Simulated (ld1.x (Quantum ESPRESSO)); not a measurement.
Ce: pseudopotential generation

System: cerium (Ce, Z = 58), core [Kr] 4d10, reference valence 4f1 5s2 5p6 5d1 6s1.5 6p0 (an ion of charge +0.5), valence charge 12.
Method: ultrasoft potential, LDA (PZ), fully relativistic, made with ld1.x (Quantum ESPRESSO) 7.5.

**Input file**
```
 &input
   title='Ce', zed=58., rel=2, dft='PZ', iswitch=3,
   config='[Xe] 4f1 5d1 6s1.5 6p0', rel_dist='average',
   nld=7, rlderiv=4.50, eminld=-5.0, emaxld=5.0, deld=0.02
 /
 &inputp
   pseudotype=3, tm=.true., lloc=-2, rcloc=3.20,
   nlcc=.true., rcore=0.80,
   which_augfun='PSQ', rmatch_augfun_nc=.true.,
   file_pseudopw='Ce.UPF', file_wfcaegen='ae.wfc', file_wfcncgen='nc.wfc', file_beta='beta', file_chi='chi', file_wfcusgen='us.wfc'
 /
8
5S  1  0   2.00   0.00  2.20  2.45  0.0
6S  2  0   1.50   0.00  2.20  2.45  0.0
5P  2  1   6.00   0.00  2.35  2.70  0.0
6P  3  1   0.00   0.00  2.35  2.70  0.0
5D  3  2   1.00   0.00  3.75  4.15  0.0
5D  3  2   0.00   0.10  3.75  4.15  0.0
4F  4  3   1.00   0.00  0.70  0.95  0.0
4F  4  3   0.00   2.90  0.70  0.95  0.0
 &test
   configts(1)='4f1 5s2 5p6 5d1 6s1.5 6p0'
 /
```

Hardware: 1 CPU thread, shared host.

Command:
```bash
ld1.x < Ce.in > Ce.out
```

**The program's output**
```
     Program LD1 v.7.5
     --------------------------- All-electron run ----------------------------

     Ce
     dirac relativistic calculation

     atomic number is 58.00
     dft =PZ   lsd =0 sic =0 latt =0  beta=0.20 tr2=1.0E-14
     Exchange-correlation= PZ
                           (   1   1   0   0   0   0   0)
     mesh =1255 r(mesh) = 100.94310 a.u. xmin = -7.00 dx = 0.01250
     1 Ry =  13.60569312 eV, c = 137.03599908

     n l j   nl                  e(Ry)          e(Ha)          e(eV)
     Spin orbit split results
     1 0 0.5 1S 1( 2.00)     -2954.4689     -1477.2345    -40197.5977
     2 0 0.5 2S 1( 2.00)      -473.1155      -236.5578     -6437.0646
     2 1 0.5 2P 1( 2.00)      -446.8897      -223.4449     -6080.2447
     2 1 1.5 2P 1( 4.00)      -414.1067      -207.0533     -5634.2084
     3 0 0.5 3S 1( 2.00)      -102.0099       -51.0050     -1387.9155
     3 1 0.5 3P 1( 2.00)       -90.8831       -45.4415     -1236.5270
     3 1 1.5 3P 1( 4.00)       -84.4441       -42.2221     -1148.9210
     4 0 0.5 4S 1( 2.00)       -20.7808       -10.3904      -282.7378
     4 1 0.5 4P 1( 2.00)       -16.6490        -8.3245      -226.5214
     4 1 1.5 4P 1( 4.00)       -15.2559        -7.6280      -207.5673
     3 2 1.5 3D 1( 4.00)       -64.9203       -32.4602      -883.2857
     3 2 2.5 3D 1( 6.00)       -63.5361       -31.7680      -864.4524
     5 0 0.5 5S 1( 2.00)        -3.1991        -1.5995       -43.5257
     5 1 0.5 5P 1( 2.00)        -2.0646        -1.0323       -28.0905
     5 1 1.5 5P 1( 4.00)        -1.8585        -0.9293       -25.2865
     4 2 1.5 4D 1( 4.00)        -8.4617        -4.2309      -115.1276
     4 2 2.5 4D 1( 6.00)        -8.2178        -4.1089      -111.8090
     4 3 2.5 4F 1( 0.43)        -0.6358        -0.3179        -8.6507
     4 3 3.5 4F 1( 0.57)        -0.6112        -0.3056        -8.3161
     5 2 1.5 5D 1( 0.40)        -0.4401        -0.2200        -5.9876
     5 2 2.5 5D 1( 0.60)        -0.4242        -0.2121        -5.7711
     6 0 0.5 6S 1( 1.50)        -0.4591        -0.2295        -6.2460
     6 1 0.5 6P 1( 0.00)        -0.2657        -0.1329        -3.6151
     6 1 1.5 6P 1( 0.00)        -0.2469        -0.1234        -3.3590
     Averaged results
     1 0     1S 1( 2.00)     -2954.4689     -1477.2345    -40197.5977
     2 0     2S 1( 2.00)      -473.1155      -236.5578     -6437.0646
     2 1     2P 1( 6.00)      -425.0344      -212.5172     -5782.8871
     3 0     3S 1( 2.00)      -102.0099       -51.0050     -1387.9155
     3 1     3P 1( 6.00)       -86.5904       -43.2952     -1178.1230
     4 0     4S 1( 2.00)       -20.7808       -10.3904      -282.7378
     4 1     4P 1( 6.00)       -15.7203        -7.8601      -213.8853
     3 2     3D 1(10.00)       -64.0898       -32.0449      -871.9857
     5 0     5S 1( 2.00)        -3.1991        -1.5995       -43.5257
     5 1     5P 1( 6.00)        -1.9272        -0.9636       -26.2211
     4 2     4D 1(10.00)        -8.3154        -4.1577      -113.1365
     4 3     4F 1( 1.00)        -0.6218        -0.3109        -8.4595
     5 2     5D 1( 1.00)        -0.4305        -0.2153        -5.8577
     6 0     6S 1( 1.50)        -0.4591        -0.2295        -6.2460
     6 1     6P 1( 0.00)        -0.2532        -0.1266        -3.4444

     final scf error:  5.9E-15 reached in  27 iterations

     Etot =  -17717.029760 Ry,   -8858.514880 Ha, -241052.469966 eV

     Ekin =   19004.714457 Ry,    9502.357228 Ha,  258572.312790 eV
     Encl =  -43156.399196 Ry,  -21578.199598 Ha, -587172.723749 eV
     Eh   =    6841.312339 Ry,    3420.656170 Ha,   93080.796244 eV
     Exc  =    -406.657360 Ry,    -203.328680 Ha,   -5532.855250 eV

     normalization and overlap integrals

     s(1S/1S) =  1.000000  <r> =   0.0246  <r2> =    0.0008  r(max) =   0.0158
     s(2S/2S) =  1.000000  <r> =   0.1048  <r2> =    0.0130  r(max) =   0.0887
     s(2P/2P) =  1.000000  <r> =   0.0880  <r2> =    0.0095  r(max) =   0.0682
     s(2P/2P) =  1.000000  <r> =   0.0942  <r2> =    0.0108  r(max) =   0.0735
     s(3S/3S) =  1.000000  <r> =   0.2787  <r2> =    0.0889  r(max) =   0.2565
     s(3P/3P) =  1.000000  <r> =   0.2683  <r2> =    0.0837  r(max) =   0.2410
     s(3P/3P) =  1.000000  <r> =   0.2805  <r2> =    0.0912  r(max) =   0.2534
     s(4S/4S) =  1.000000  <r> =   0.6376  <r2> =    0.4591  r(max) =   0.5928
     s(4P/4P) =  1.000000  <r> =   0.6563  <r2> =    0.4902  r(max) =   0.6002
     s(4P/4P) =  1.000000  <r> =   0.6839  <r2> =    0.5320  r(max) =   0.6310
     s(3D/3D) =  1.000000  <r> =   0.2515  <r2> =    0.0747  r(max) =   0.2023
     s(3D/3D) =  1.000000  <r> =   0.2553  <r2> =    0.0768  r(max) =   0.2074
     s(5S/5S) =  1.000000  <r> =   1.5153  <r2> =    2.5813  r(max) =   1.3697
     s(5P/5P) =  1.000000  <r> =   1.7015  <r2> =    3.2824  r(max) =   1.4949
     s(5P/5P) =  1.000000  <r> =   1.7856  <r2> =    3.6169  r(max) =   1.5715
     s(4D/4D) =  1.000000  <r> =   0.7392  <r2> =    0.6341  r(max) =   0.6470
     s(4D/4D) =  1.000000  <r> =   0.7490  <r2> =    0.6508  r(max) =   0.6551
     s(4F/4F) =  1.000000  <r> =   1.0927  <r2> =    1.5810  r(max) =   0.7061
     s(4F/4F) =  1.000000  <r> =   1.1049  <r2> =    1.6202  r(max) =   0.7150
     s(5D/5D) =  1.000000  <r> =   2.7939  <r2> =    9.2710  r(max) =   2.1480
     s(5D/5D) =  1.000000  <r> =   2.8513  <r2> =    9.6594  r(max) =   2.1751
     s(6S/6S) =  1.000000  <r> =   4.1063  <r2> =   18.9601  r(max) =   3.5861
     s(6P/6P) =  1.000000  <r> =   5.1082  <r2> =   29.4438  r(max) =   4.4351
     s(6P/6P) =  1.000000  <r> =   5.3306  <r2> =   32.0361  r(max) =   4.6625

     ------------------------ End of All-electron run ------------------------

     --------------------- Generating US pseudopotential ---------------------

      Generating local potential from pseudized AE potential:
      Matching radius rcloc =   3.2000
      Enforcing V''(0)=0 (lloc=-2)

      Local pseudo, rcloc= 3.205 Estimated cut-off energy=     3.13 Ry

      Computing core charge for nlcc:

       r > 0.80 : true rho core
       r < 0.80 : rho core = a sin(br)/r    a=  51.11  b=   3.12

      Integrated core pseudo-charge :  19.50

     Fully relativistic calculation: |psi|^2

     Wfc 5S LC norm =  0.99978659 SC norm =  0.00021341 missing  0.00000000

     Wfc 6S LC norm =  0.99996974 SC norm =  0.00002930 missing  0.00000096

     Wfc 5P LC norm =  0.99982996 SC norm =  0.00017003 missing  0.00000000

     Wfc 5P LC norm =  0.99984465 SC norm =  0.00015535 missing  0.00000001

     Wfc 6P LC norm =  0.99998067 SC norm =  0.00001920 missing  0.00000013

     Wfc 6P LC norm =  0.99998206 SC norm =  0.00001600 missing  0.00000194

     Wfc 5D LC norm =  0.99993499 SC norm =  0.00006498 missing  0.00000003

     Wfc 5D LC norm =  0.99993760 SC norm =  0.00006170 missing  0.00000070

     Wfc 4F LC norm =  0.99965622 SC norm =  0.00034378 missing  0.00000000

     Wfc 4F LC norm =  0.99966138 SC norm =  0.00033860 missing  0.00000002
      Wfc-us  5S rcutus= 2.434  Estimated cut-off energy=     9.35 Ry
      Wfc-us  6S rcutus= 2.434  Estimated cut-off energy=    18.85 Ry
      Wfc-us  5P rcutus= 2.690  Estimated cut-off energy=    11.85 Ry
      Wfc-us  5P rcutus= 2.690  Estimated cut-off energy=    11.73 Ry
      Wfc-us  6P rcutus= 2.690  Estimated cut-off energy=    21.97 Ry
      Wfc-us  6P rcutus= 2.690  Estimated cut-off energy=    21.49 Ry
      Wfc-us  5D rcutus= 4.115  Estimated cut-off energy=     7.00 Ry
      Wfc-us  5D rcutus= 4.115  Estimated cut-off energy=     6.98 Ry
      Wfc-us  5D rcutus= 4.115  Estimated cut-off energy=    12.50 Ry
      Wfc-us  5D rcutus= 4.115  Estimated cut-off energy=    12.42 Ry
      Wfc-us  4F rcutus= 0.941  Estimated cut-off energy=   174.35 Ry
      Wfc-us  4F rcutus= 0.941  Estimated cut-off energy=   174.27 Ry
      Wfc-us  4F rcutus= 0.941  Estimated cut-off energy=   191.79 Ry
      Wfc-us  4F rcutus= 0.941  Estimated cut-off energy=   191.25 Ry

      Problem with multipole  7  2:  7  2 l3=  4     -0.0000219
      Problem with multipole  7  2:  8  2 l3=  4     -0.0000289
      Problem with multipole  7  2:  9  2 l3=  4     -0.0000251
      Problem with multipole  7  2: 10  2 l3=  4     -0.0000227
      Problem with multipole  8  2:  8  2 l3=  4     -0.0000782
      Problem with multipole  8  2:  9  2 l3=  4     -0.0000259
      Problem with multipole  8  2: 10  2 l3=  4     -0.0000233
      Problem with multipole  9  2:  9  2 l3=  4      0.0000176
      Problem with multipole  9  2: 10  2 l3=  4      0.0000158
      Problem with multipole 10  2: 10  2 l3=  4      0.0000142

     Q pseudized with Bessel functions
     Expected ecutrho=    1141.2757 due to l1=  3   l2=  3

 %%%%%%%%%%%%%%%%%%%%%%%%%%%%%%%%%%%%%%%%%%%%%%%%%%%%%%%%%%%%%%%%%%%%%%%%%%%%%%
     Error in routine chargeps (1):
     negative rho
 %%%%%%%%%%%%%%%%%%%%%%%%%%%%%%%%%%%%%%%%%%%%%%%%%%%%%%%%%%%%%%%%%%%%%%%%%%%%%%

     stopping ...
```

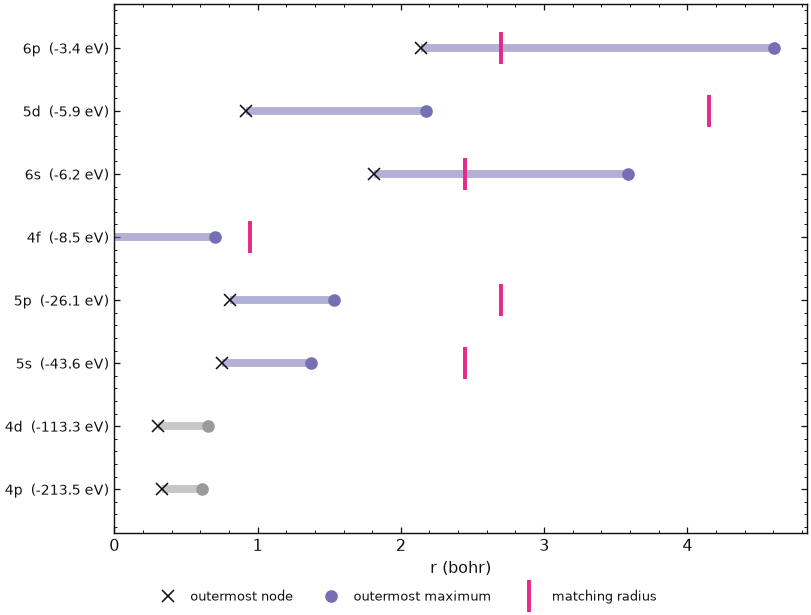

Fig. 1: Outer shells of the all-electron reference atom: each bar runs from the outermost node (or the nucleus) to the outermost maximum of u(r); the tick is the radius chosen for the pseudo-wave. Shells without a tick have no pseudo-wave of their own. Levels, nodes and maxima are from ld1.x, scalar-relativistic.

- Radii against the shells: 5s: 2.45 bohr, outside the maximum; 5p: 2.70 bohr, outside the maximum; 4f: 0.95 bohr, outside the maximum; 6s: 2.45 bohr, between node and maximum; 5d: 4.15 bohr, outside the maximum; 6p: 2.70 bohr, between node and maximum.

**Outcome**

| quantity | value |
| --- | --- |
| outcome | ended with an error |

**What went wrong**

The generator stopped with the message “chargeps: negative rho”. In words: the spherical valence density built from the smooth waves and the augmentation charge turned negative at some radius.

The run behind this lasted 0.19 s of wall time on one thread (processor not recorded).
